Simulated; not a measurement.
BF2H3OSSi

```xyz
9

O     2.2255   -0.5683   -0.0057
B     1.0508   -0.7419    0.6706
F     1.0627   -1.3435    1.8995
Si   -0.6161   -0.0707   -0.2653
F     0.1972    0.5291   -1.6951
S    -1.5746    1.5628    0.9061
H     2.1428   -0.1230   -0.8855
H    -1.6794   -1.0180   -0.7781
H    -2.7205    1.7271    0.1363
```

Theory: UKS PBE-D4/6-31G.

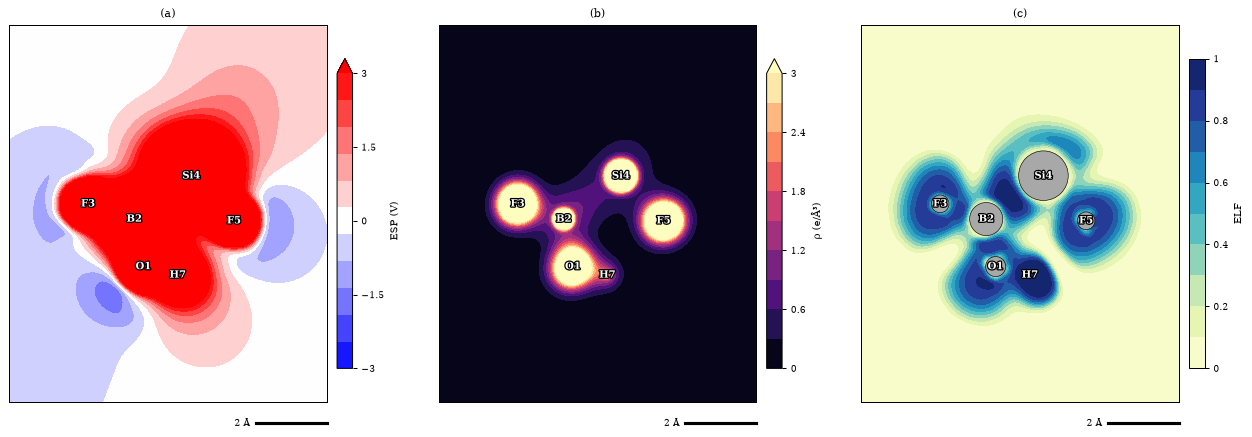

Figure 1. (a) electrostatic potential; (b) total electron density; (c) ELF on the plane of atoms B2, Si4 and F5. Grey discs cover the atomic cores in the ELF map.

### Describe what can be read from this map.

- The section cuts through O, B, F, Si and H sites.
- B–O (1.37 Å): the density is about 1.9 e/Å³ at the midpoint; the ELF peaks at about 0.90 between the atoms (a shared but strongly polarised pair).
- B–F (1.37 Å): the density is about 1.8 e/Å³ at the midpoint; the ELF peaks at about 0.85 between the atoms: a polar covalent bond.
- Si–F (1.75 Å): ρ at the midpoint is about 0.7 e/Å³; the ELF peaks at about 0.80 in the valence shell of F, 0.5 Å from its nucleus, and is about 0.45 at the midpoint.
- Si–B (2.03 Å): ρ at the midpoint is about 0.71 e/Å³; the ELF peaks at about 0.95 between the atoms, as expected for localised, covalent bonding.
- O–H (0.99 Å): ρ is about 3.3 e/Å³ halfway; the ELF climbs to about 1 towards the hydrogen, as it does in any bond to H (a covalent bond by its length).
- The ELF also peaks beside O1, F5 and F3, away from the bonds: lone-pair regions.
- In this plane, outside the dense part of the molecule, the potential is most negative (−1.8 V) near O1.

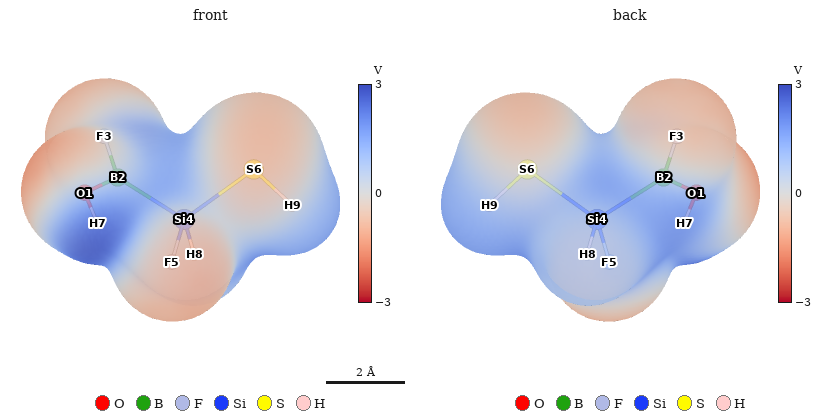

Figure 2. The electrostatic potential painted on the density surface at 0.002 e/bohr³, seen from the front and from behind; red is negative and blue positive.

### Which sites attract a positive test charge, and which a negative one?

A positive charge is drawn to the negative regions and a negative charge to the positive ones. The most negative region (about −1.3 V) lies over O1, the most positive (about +2.7 V) over H7. O1 is a likely acceptor of a hydrogen bond.

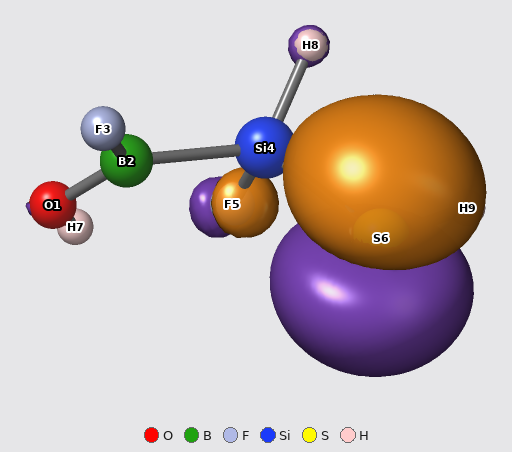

Figure 3. The HOMO at ±0.1 Å⁻³ᐟ² (orange and purple are the two phases), seen from one side.

### Describe this orbital and give its energy.

It lies mainly on S6 (about 85 %); largely a lone pair of S6. Its energy is −6.80 eV.

The PBE-D4/6-31G relaxation behind this (9 atoms in its input) took 67 s of wall time on 2 threads of Arm Neoverse V1, with a peak memory of 0.22 GiB. Command: `dft run input.yaml --threads 2 --pin off --max-ram 3072MiB --backend cpu --events-out ev --progress --plain --runs-dir out`. The host was shared with other jobs. The program was a development build.
